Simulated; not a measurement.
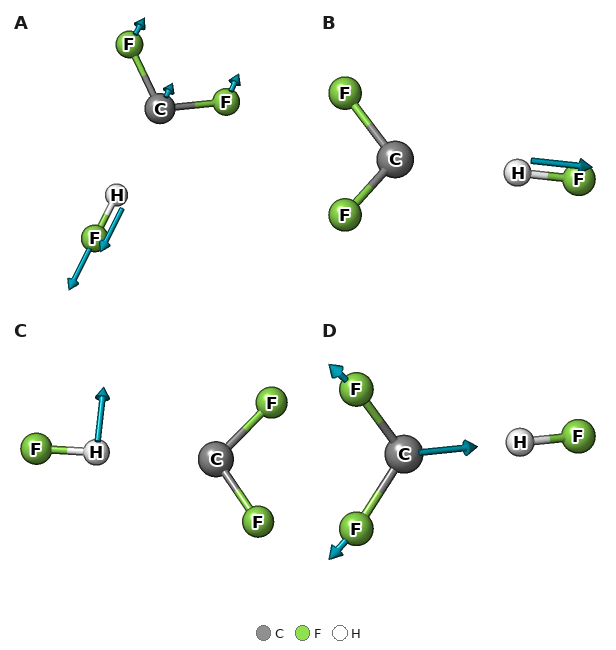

4 normal modes of one molecule or complex, as arrows. Harmonic vibrations computed with RKS PBE0-D4/def2-TZVP at a stationary point of the same level.

Match the panels to the wavenumbers 173 cm⁻¹, 717 cm⁻¹, 1321 cm⁻¹, 3671 cm⁻¹.

A: 173 cm⁻¹
B: 3671 cm⁻¹, F–H stretching
C: 717 cm⁻¹
D: 1321 cm⁻¹, in-phase stretching of 2 C–F bonds

Timing: the PBE0-D4/def2-TZVP vibrational analysis behind this (5 atoms in its input) needed 35 s (wall time) on 2 threads (processor not recorded). The program was a development build.
